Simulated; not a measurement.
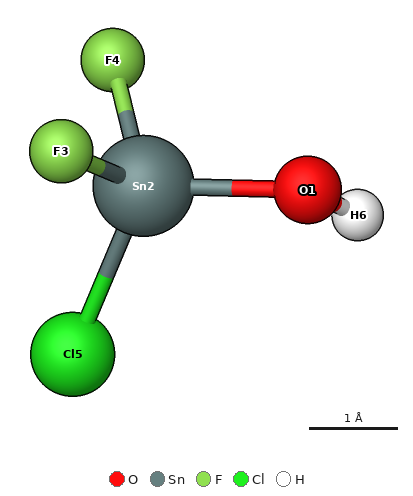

**Figure 1.** The structure as given in the input (ball-and-stick view, seen at a tilt; atoms are numbered from 1 in the order of the input). Sticks mark near contacts.

# Geometry relaxation, with input and output: SnHClOF2

The run: geometry relaxation of SnHClOF2, SMILES [OH][Sn]([F])([F])[Cl]. Method and program: HF/3-21G, RHF.

The geometry comes from this level: PBE0-D4/def2-TZVP. Figures and captions count atoms from 1; the log counts them from 0 in places.

The program's output:
```
The last accepted step is kept in runs//last_step.txt (removed where the run ends without a failure and the disk answers)
Functional definition: HF
  name "HF"
  exchange = exact_x
  correlation = 0
920 factors; integrals over basis functions are off by at most 1.3e-4 eV
mean field evaluation 1: about -183046.1230 eV, gradient 4.6e1 eV
mean field evaluation 2: about -183046.2585 eV, gradient 4.7e1 eV
mean field evaluation 4: about -183050.0112 eV, gradient 2.0e0 eV
mean field evaluation 8: about -183050.0411 eV, gradient 3.1e-1 eV
mean field -183050.04151757 eV, -6726.9649499963 hartree, gradient 2.0e-5 eV, S^2 0.000000; 0 other end points of the search recorded, 0 dependent functions left out
the calculation of the forces begins
reference -183050.04151757 eV, -6726.9649499963 hartree; 47, 47 occupied and 28, 28 virtual orbitals, 920 factors
relax step   1: F+E_penalty+E_count = -183050.04151757 eV  Δ(F+E_penalty+E_count) = +0.000e0 eV  max|allowed force component| = 2.194e0 eV/Å  Δτ_max = 0.0000 Å  (40 SCF iters, accepted)
these checks for a lower state are left out or cut short: starts, cluster_reference, orbital_swaps, neighbouring_geometries, increment
920 factors; integrals over basis functions are off by at most 1.2e-4 eV
mean field evaluation 16: about -183049.8808 eV, gradient 1.7e1 eV
mean field -183050.19462611 eV, -6726.9705766312 hartree, gradient 9.7e-6 eV, S^2 0.000000; 0 other end points of the search recorded, 0 dependent functions left out
[... from here on the field's lines of each further geometry are left out, up to the last ...]
relax step   2: F+E_penalty+E_count = -183050.19462611 eV  Δ(F+E_penalty+E_count) = -1.531e-1 eV  max|allowed force component| = 7.220e-1 eV/Å  Δτ_max = 0.0941 Å  (39 SCF iters, accepted)
relax step   3: F+E_penalty+E_count = -183050.22302065 eV  Δ(F+E_penalty+E_count) = -2.839e-2 eV  max|allowed force component| = 4.823e-1 eV/Å  Δτ_max = 0.0351 Å  (37 SCF iters, accepted)
relax step   4: F+E_penalty+E_count = -183050.23593231 eV  Δ(F+E_penalty+E_count) = -1.291e-2 eV  max|allowed force component| = 2.700e-1 eV/Å  Δτ_max = 0.0540 Å  (38 SCF iters, accepted)
relax step   5: F+E_penalty+E_count = -183050.24000778 eV  Δ(F+E_penalty+E_count) = -4.075e-3 eV  max|allowed force component| = 4.092e-2 eV/Å  Δτ_max = 0.0363 Å  (38 SCF iters, accepted)
relax step   6: F+E_penalty+E_count = -183050.23988462 eV  Δ(F+E_penalty+E_count) = +1.232e-4 eV  max|allowed force component| = 1.296e-1 eV/Å  Δτ_max = 0.0260 Å  (38 SCF iters, rejected (line search))
relax step   7: F+E_penalty+E_count = -183050.24058478 eV  Δ(F+E_penalty+E_count) = -5.770e-4 eV  max|allowed force component| = 2.203e-2 eV/Å  Δτ_max = 0.0127 Å  (38 SCF iters, accepted)
relax step   8: F+E_penalty+E_count = -183050.24192566 eV  Δ(F+E_penalty+E_count) = -1.341e-3 eV  max|allowed force component| = 2.279e-2 eV/Å  Δτ_max = 0.0597 Å  (38 SCF iters, accepted)
relax step   9: F+E_penalty+E_count = -183050.24209588 eV  Δ(F+E_penalty+E_count) = -1.702e-4 eV  max|allowed force component| = 3.170e-2 eV/Å  Δτ_max = 0.0089 Å  (38 SCF iters, accepted)
relax step  10: F+E_penalty+E_count = -183050.16276043 eV  Δ(F+E_penalty+E_count) = +7.934e-2 eV  max|allowed force component| = 2.202e0 eV/Å  Δτ_max = 0.1952 Å  (37 SCF iters, rejected (line search))
relax step  11: F+E_penalty+E_count = -183050.24268367 eV  Δ(F+E_penalty+E_count) = -5.878e-4 eV  max|allowed force component| = 1.476e-1 eV/Å  Δτ_max = 0.0679 Å  (36 SCF iters, accepted)
relax step  12: F+E_penalty+E_count = -183050.24329192 eV  Δ(F+E_penalty+E_count) = -6.083e-4 eV  max|allowed force component| = 8.141e-2 eV/Å  Δτ_max = 0.0172 Å  (38 SCF iters, accepted)
relax step  13: F+E_penalty+E_count = -183050.24415136 eV  Δ(F+E_penalty+E_count) = -8.594e-4 eV  max|allowed force component| = 1.819e-2 eV/Å  Δτ_max = 0.0490 Å  (38 SCF iters, accepted)
relax step  14: F+E_penalty+E_count = -183050.24436390 eV  Δ(F+E_penalty+E_count) = -2.125e-4 eV  max|allowed force component| = 3.052e-3 eV/Å  Δτ_max = 0.0274 Å  (37 SCF iters, accepted)
relax step  15: F+E_penalty+E_count = -183050.24355400 eV  Δ(F+E_penalty+E_count) = +8.099e-4 eV  max|allowed force component| = 2.611e-1 eV/Å  Δτ_max = 0.0515 Å  (38 SCF iters, rejected (line search))
relax step  16: F+E_penalty+E_count = -183050.24442983 eV  Δ(F+E_penalty+E_count) = -6.593e-5 eV  max|allowed force component| = 1.280e-2 eV/Å  Δτ_max = 0.0162 Å  (37 SCF iters, accepted)
relax step  17: F+E_penalty+E_count = -183050.24441985 eV  Δ(F+E_penalty+E_count) = +9.987e-6 eV  max|allowed force component| = 5.529e-2 eV/Å  Δτ_max = 0.0212 Å  (38 SCF iters, rejected (line search))
relax step  18: F+E_penalty+E_count = -183050.24427480 eV  Δ(F+E_penalty+E_count) = +1.550e-4 eV  max|allowed force component| = 8.597e-2 eV/Å  Δτ_max = 0.0090 Å  (37 SCF iters, rejected (line search))
relax step  19: F+E_penalty+E_count = -183050.24444813 eV  Δ(F+E_penalty+E_count) = -1.829e-5 eV  max|allowed force component| = 1.624e-3 eV/Å  Δτ_max = 0.0044 Å  (37 SCF iters, accepted)
relax step  20: F+E_penalty+E_count = -183050.24445897 eV  Δ(F+E_penalty+E_count) = -1.084e-5 eV  max|allowed force component| = 2.666e-2 eV/Å  Δτ_max = 0.0154 Å  (38 SCF iters, accepted)
relax step  21: F+E_penalty+E_count = -183050.24446686 eV  Δ(F+E_penalty+E_count) = -7.895e-6 eV  max|allowed force component| = 9.757e-3 eV/Å  Δτ_max = 0.0021 Å  (38 SCF iters, accepted)
the calculation of the forces begins
reference -183050.24447035 eV, -6726.9724083733 hartree; 47, 47 occupied and 28, 28 virtual orbitals, 920 factors
relax step  22: F+E_penalty+E_count = -183050.24447035 eV  Δ(F+E_penalty+E_count) = -3.489e-6 eV  max|allowed force component| = 3.114e-4 eV/Å  Δτ_max = 0.0020 Å  (38 SCF iters, accepted)
920 factors; integrals over basis functions are off by at most 1.4e-4 eV
mean field evaluation 224: about -183050.2445 eV, gradient 7.4e-6 eV
```

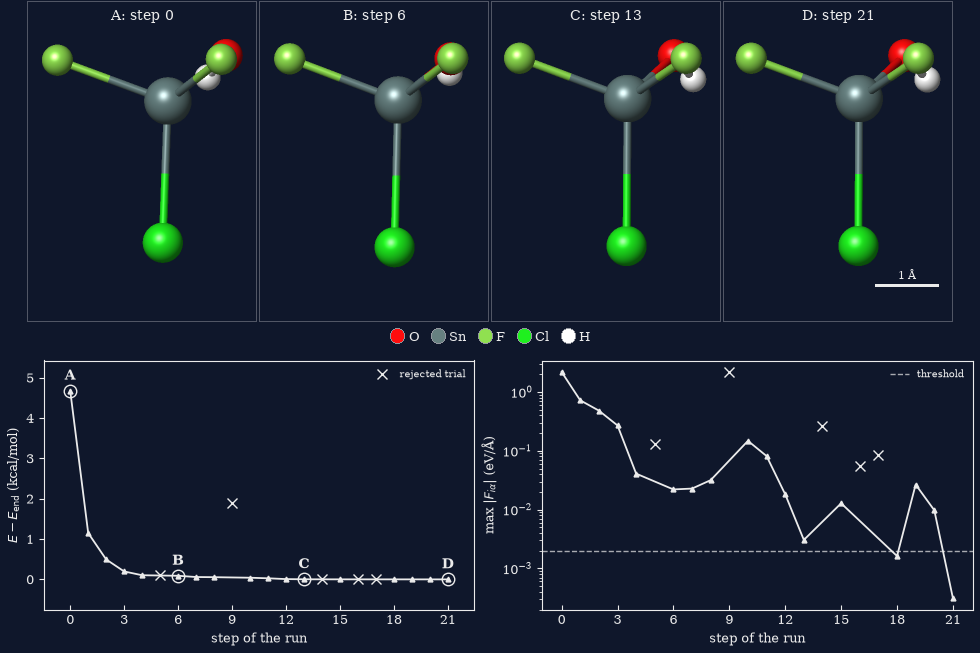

**Figure 2.** Frames of the relaxation (ball-and-stick view, seen at an oblique angle) above the curves, on which the letters mark them (the first geometry is step 0 here and step 1 in the log).

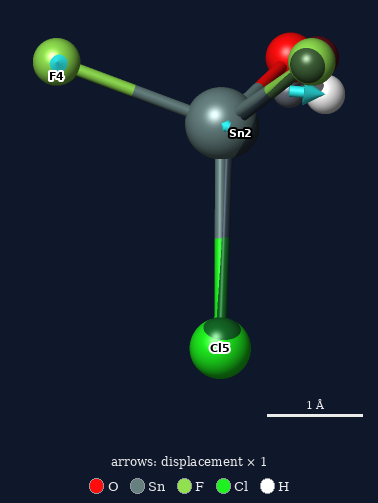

**Figure 3.** Start (faint) and end (solid) with the displacements as teal arrows, at true length (ball-and-stick view, seen at an oblique angle). The two geometries are laid on each other by the best rigid fit. Over 21 geometry steps the energy falls by 4.68 kcal/mol. Largest force component: 2.2 eV/Å at the start, 0.00031 eV/Å at the end. The line search rejected the trial steps at points 5, 9, 14, 16, 17 (counted from 0) and went back. The largest move after the best rigid fit is that of H6, 0.38 Å. Largest moves by element: H 0.38 Å, O 0.29 Å, F 0.18 Å, Sn 0.09 Å, Cl 0.07 Å. Among the contacts that change: Sn2–Cl5 2.279 → 2.368 Å, O1–Sn2 1.922 → 1.877 Å, Sn2–F4 1.892 → 1.865 Å, Sn2–F3 1.884 → 1.865 Å. Among the angles that change: Sn2–O1–H6 113.6° → 134.7°, O1–Sn2–F3 106.5° → 109.7°, O1–Sn2–Cl5 114.9° → 112.2°. (Atoms are counted from 1 in the order of the input.)

```
mean field -183050.24447035 eV, -6726.9724083733 hartree, gradient 1.1e-5 eV, S^2 0.000000; 1 other end points of the search recorded, 0 dependent functions left out
the calculation of the forces begins
reference -183050.24447035 eV, -6726.9724083733 hartree; 47, 47 occupied and 28, 28 virtual orbitals, 920 factors
Total energy: -183050.24447035 eV, -6726.9724083733 hartree
Atom 0 at    -0.684575     0.167490     1.318380 Å, force     0.000057    -0.000271    -0.000311 eV/Å
Atom 1 at     0.214897    -0.246401    -0.275646 Å, force    -0.000028    -0.000091    -0.000025 eV/Å
Atom 2 at     1.940707    -0.836065     0.112418 Å, force    -0.000085     0.000049     0.000103 eV/Å
Atom 3 at    -0.614323    -1.694964    -1.106848 Å, force     0.000037     0.000086     0.000090 eV/Å
Atom 4 at     0.302773     1.597163    -1.759086 Å, force    -0.000009     0.000045    -0.000076 eV/Å
Atom 5 at    -1.117478     0.948577     1.664682 Å, force     0.000027     0.000182     0.000219 eV/Å
Dipole moment:    -0.305690     0.344341     0.393116 e Å
```

Trajectory as extended XYZ (Å, eV, eV/Å), 17 of the 22 frames kept, from step=1 to step=22:
```
6
Properties=species:S:1:pos:R:3:forces:R:3 step=1 energy=-183050.04152
O    -0.4640    0.2839    1.4763    0.0831  -0.0956  -1.0997
Sn    0.2524   -0.1757   -0.2475    0.4544  -2.1943   1.2930
F     1.9825   -0.8565    0.0567   -0.6234   0.1906  -0.1816
F    -0.7433   -1.5871   -1.0197    0.4260   0.5896   0.3838
Cl    0.3294    1.5406   -1.7444    0.0214   1.2926  -1.0498
H    -1.3150    0.7306    1.4325   -0.3616   0.2172   0.6544
6
Properties=species:S:1:pos:R:3:forces:R:3 step=2 energy=-183050.19463
O    -0.4917    0.2923    1.4330   -0.3172   0.1410  -0.7220
Sn    0.2785   -0.2077   -0.2463   -0.1679   0.4374   0.3120
F     1.9828   -0.9041    0.0400    0.0065   0.0396  -0.0179
F    -0.7114   -1.6082   -0.9813   -0.0085  -0.0260  -0.0598
Cl    0.3368    1.6209   -1.7929    0.0094  -0.3732   0.2998
H    -1.3530    0.7426    1.5014    0.4776  -0.2188   0.1880
6
Properties=species:S:1:pos:R:3:forces:R:3 step=4 energy=-183050.23593
O    -0.5164    0.2828    1.3871   -0.2700   0.1412  -0.0376
Sn    0.2603   -0.2064   -0.2582   -0.0040  -0.0769   0.0707
F     1.9703   -0.8773    0.0548    0.0007   0.0058   0.0065
F    -0.6941   -1.6194   -1.0197    0.0094   0.0071   0.0040
Cl    0.3487    1.5868   -1.7918    0.0069   0.0604  -0.0565
H    -1.3268    0.7694    1.5818    0.2570  -0.1377   0.0128
6
Properties=species:S:1:pos:R:3:forces:R:3 step=5 energy=-183050.24001
O    -0.5310    0.2745    1.3741   -0.0409   0.0022  -0.0040
Sn    0.2522   -0.2086   -0.2624    0.0338   0.0027  -0.0400
F     1.9640   -0.8675    0.0652    0.0046  -0.0061   0.0058
F    -0.6877   -1.6256   -1.0325   -0.0017  -0.0048   0.0046
Cl    0.3548    1.5847   -1.8035   -0.0059  -0.0023   0.0046
H    -1.3104    0.7783    1.6129    0.0102   0.0083   0.0289
6
Properties=species:S:1:pos:R:3:forces:R:3 step=6 energy=-183050.23988 accepted=F
O    -0.5465    0.2560    1.3644    0.1296  -0.0598  -0.0440
Sn    0.2569   -0.2082   -0.2673   -0.0634  -0.0442   0.0327
F     1.9656   -0.8695    0.0717    0.0109   0.0120  -0.0120
F    -0.6857   -1.6285   -1.0280    0.0275  -0.0033  -0.0363
Cl    0.3467    1.5916   -1.8001    0.0128  -0.0027  -0.0016
H    -1.2950    0.7944    1.6132   -0.1173   0.0980   0.0611
6
Properties=species:S:1:pos:R:3:forces:R:3 step=8 energy=-183050.24193
O    -0.5680    0.2385    1.3589   -0.0160   0.0044   0.0058
Sn    0.2442   -0.2187   -0.2687   -0.0131   0.0034   0.0200
F     1.9596   -0.8591    0.0777    0.0046  -0.0060  -0.0018
F    -0.6683   -1.6442   -1.0544    0.0055  -0.0066  -0.0053
Cl    0.3424    1.5876   -1.7939   -0.0038   0.0088  -0.0031
H    -1.2678    0.8317    1.6342    0.0228  -0.0039  -0.0156
6
Properties=species:S:1:pos:R:3:forces:R:3 step=9 energy=-183050.24210
O    -0.5692    0.2377    1.3588    0.0174  -0.0317  -0.0136
Sn    0.2439   -0.2212   -0.2684   -0.0128   0.0033   0.0266
F     1.9594   -0.8612    0.0780    0.0037  -0.0039  -0.0032
F    -0.6660   -1.6474   -1.0559    0.0052  -0.0029  -0.0029
Cl    0.3376    1.5898   -1.7881   -0.0008   0.0091  -0.0099
H    -1.2636    0.8381    1.6295   -0.0127   0.0261   0.0030
6
Properties=species:S:1:pos:R:3:forces:R:3 step=10 energy=-183050.16276 accepted=F
O    -0.6574    0.1540    1.3322   -1.4063   2.2020   1.0376
Sn    0.2218   -0.2583   -0.2727    0.0932  -0.1324  -0.2433
F     1.9486   -0.8544    0.1023    0.0016   0.0095  -0.0237
F    -0.6083   -1.7044   -1.1143    0.0394   0.0844   0.0454
Cl    0.2812    1.6068   -1.7309    0.0122  -0.0033  -0.0172
H    -1.1440    0.9921    1.6373    1.2599  -2.1602  -0.7988
6
Properties=species:S:1:pos:R:3:forces:R:3 step=11 energy=-183050.24268
O    -0.6105    0.2042    1.3515   -0.0005   0.0085   0.0110
Sn    0.2348   -0.2274   -0.2656   -0.0442  -0.1012  -0.1476
F     1.9545   -0.8549    0.0868   -0.0125   0.0155   0.0098
F    -0.6453   -1.6626   -1.0781    0.0619   0.1034   0.0669
Cl    0.3254    1.5914   -1.7844   -0.0054  -0.0369   0.0598
H    -1.2168    0.8851    1.6437    0.0007   0.0106   0.0001
6
Properties=species:S:1:pos:R:3:forces:R:3 step=13 energy=-183050.24415
O    -0.6422    0.1859    1.3369    0.0061  -0.0092  -0.0158
Sn    0.2259   -0.2404   -0.2715   -0.0140   0.0049   0.0182
F     1.9494   -0.8478    0.0968    0.0019  -0.0009   0.0012
F    -0.6305   -1.6807   -1.0906    0.0021  -0.0001  -0.0001
Cl    0.3105    1.5964   -1.7630   -0.0008   0.0022  -0.0013
H    -1.1712    0.9224    1.6452    0.0047   0.0032  -0.0022
6
Properties=species:S:1:pos:R:3:forces:R:3 step=14 energy=-183050.24436
O    -0.6604    0.1771    1.3291   -0.0023  -0.0011   0.0004
Sn    0.2212   -0.2433   -0.2731   -0.0009  -0.0007   0.0007
F     1.9458   -0.8432    0.1032    0.0000   0.0006   0.0007
F    -0.6231   -1.6871   -1.0977    0.0005  -0.0007  -0.0008
Cl    0.3066    1.5971   -1.7604   -0.0004   0.0009  -0.0003
H    -1.1482    0.9351    1.6528    0.0031   0.0010  -0.0006
6
Properties=species:S:1:pos:R:3:forces:R:3 step=15 energy=-183050.24355 accepted=F
O    -0.6949    0.1613    1.3145   -0.1435   0.2611   0.1374
Sn    0.2125   -0.2486   -0.2762    0.0153  -0.0125  -0.0291
F     1.9392   -0.8339    0.1158   -0.0049   0.0020  -0.0009
F    -0.6096   -1.6986   -1.1123    0.0024   0.0046   0.0045
Cl    0.2999    1.5974   -1.7568    0.0009   0.0000   0.0009
H    -1.1050    0.9581    1.6688    0.1298  -0.2552  -0.1128
6
Properties=species:S:1:pos:R:3:forces:R:3 step=17 energy=-183050.24442 accepted=F
O    -0.6854    0.1657    1.3187   -0.0295   0.0553   0.0209
Sn    0.2144   -0.2462   -0.2760    0.0042  -0.0090  -0.0003
F     1.9399   -0.8365    0.1128    0.0040   0.0024  -0.0016
F    -0.6133   -1.6960   -1.1066   -0.0021   0.0019  -0.0041
Cl    0.3021    1.5984   -1.7583   -0.0007  -0.0027   0.0017
H    -1.1157    0.9503    1.6634    0.0242  -0.0479  -0.0166
6
Properties=species:S:1:pos:R:3:forces:R:3 step=18 energy=-183050.24428 accepted=F
O    -0.6764    0.1706    1.3204   -0.0429   0.0303   0.0539
Sn    0.2147   -0.2436   -0.2759    0.0775  -0.0860  -0.0318
F     1.9410   -0.8380    0.1089   -0.0393   0.0178  -0.0091
F    -0.6161   -1.6948   -1.1027    0.0044   0.0265   0.0062
Cl    0.3057    1.5977   -1.7588   -0.0043   0.0212  -0.0200
H    -1.1269    0.9439    1.6620    0.0046  -0.0098   0.0008
6
Properties=species:S:1:pos:R:3:forces:R:3 step=19 energy=-183050.24445
O    -0.6743    0.1712    1.3233   -0.0013   0.0006   0.0002
Sn    0.2177   -0.2454   -0.2743   -0.0003  -0.0002  -0.0011
F     1.9431   -0.8393    0.1084   -0.0008   0.0002   0.0005
F    -0.6180   -1.6917   -1.1032    0.0006  -0.0007   0.0002
Cl    0.3039    1.5972   -1.7590    0.0001   0.0006  -0.0001
H    -1.1305    0.9437    1.6587    0.0016  -0.0006   0.0003
6
Properties=species:S:1:pos:R:3:forces:R:3 step=21 energy=-183050.24447
O    -0.6833    0.1675    1.3192   -0.0051   0.0098   0.0022
Sn    0.2152   -0.2463   -0.2755    0.0007  -0.0031   0.0009
F     1.9409   -0.8367    0.1120    0.0001   0.0009  -0.0007
F    -0.6146   -1.6948   -1.1064    0.0001   0.0011  -0.0005
Cl    0.3025    1.5976   -1.7586    0.0001  -0.0005   0.0001
H    -1.1188    0.9485    1.6632    0.0041  -0.0081  -0.0019
6
Properties=species:S:1:pos:R:3:forces:R:3 step=22 energy=-183050.24447
O    -0.6846    0.1675    1.3184    0.0001  -0.0003  -0.0003
Sn    0.2149   -0.2464   -0.2756    0.0000  -0.0001   0.0000
F     1.9407   -0.8361    0.1124   -0.0001   0.0000   0.0001
F    -0.6143   -1.6950   -1.1068    0.0000   0.0001   0.0001
Cl    0.3028    1.5972   -1.7591    0.0000   0.0000  -0.0001
H    -1.1175    0.9486    1.6647    0.0000   0.0002   0.0002
```

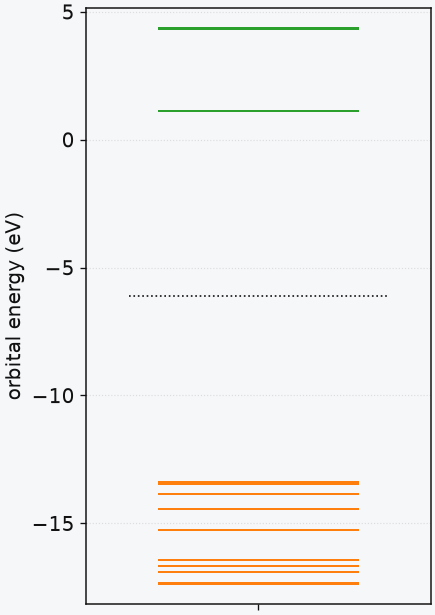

**Figure 4.** Orbital energies near the frontier; the dotted line parts filled from empty levels, and levels within 0.02 eV of each other stand side by side. Highest filled −13.37 eV, lowest empty 1.11 eV, 14.48 eV apart.

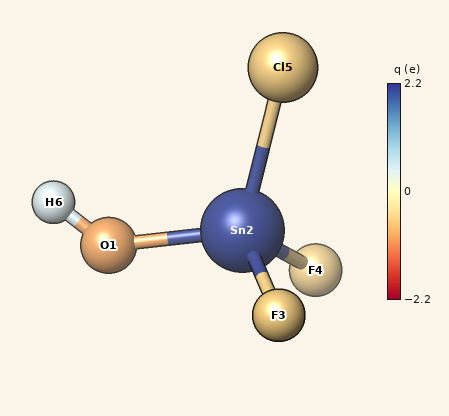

**Figure 5.** Mulliken charges, as the colour of each atom (ball-and-stick view, seen at a tilt; atoms are numbered from 1 in the order of the input; Mulliken charges depend strongly on the basis). By element: O −0.91, Sn +2.08, F −0.53, Cl −0.55 and H +0.44 e.

This output came from the following input.

The input:
```yaml
crystal:
  periodic: [false, false, false]
  atoms:
    - {symbol: O, position_ang: [-0.464000, 0.283900, 1.476300]}
    - {symbol: Sn, position_ang: [0.252400, -0.175700, -0.247500]}
    - {symbol: F, position_ang: [1.982500, -0.856500, 0.056700]}
    - {symbol: F, position_ang: [-0.743300, -1.587100, -1.019700]}
    - {symbol: Cl, position_ang: [0.329400, 1.540600, -1.744400]}
    - {symbol: H, position_ang: [-1.315000, 0.730600, 1.432500]}
basis:
  gaussian:
    orbitals: 3-21G.json
relax:
  f_tol: 0.002
hamiltonian:
  xc: hf
output: {orbitals: {seedname: orbitals}}
```

Run as:
```bash
dft run in.yaml --threads 1 --pin off --max-ram 3480MiB --events-out events.jsonl --progress --plain --runs-dir runs
```

Summary:

```json
{"quantity": "outcome", "value": "converged"}
{"quantity": "total energy", "value": "−6726.972408 hartree"}
{"quantity": "basis functions", "value": "75"}
{"quantity": "largest force", "value": "0.000 eV/Å"}
{"quantity": "SCF solution under orbital rotations", "value": "stable"}
{"quantity": "HOMO", "value": "−13.37 eV"}
{"quantity": "LUMO", "value": "1.11 eV"}
{"quantity": "dipole moment", "value": "2.91 D"}
{"quantity": "hardware", "value": "1 thread of Arm Neoverse V2, 112 GiB of memory available, shared host"}
{"quantity": "wall time", "value": "56 s"}
{"quantity": "peak memory", "value": "0.18 GiB"}
```
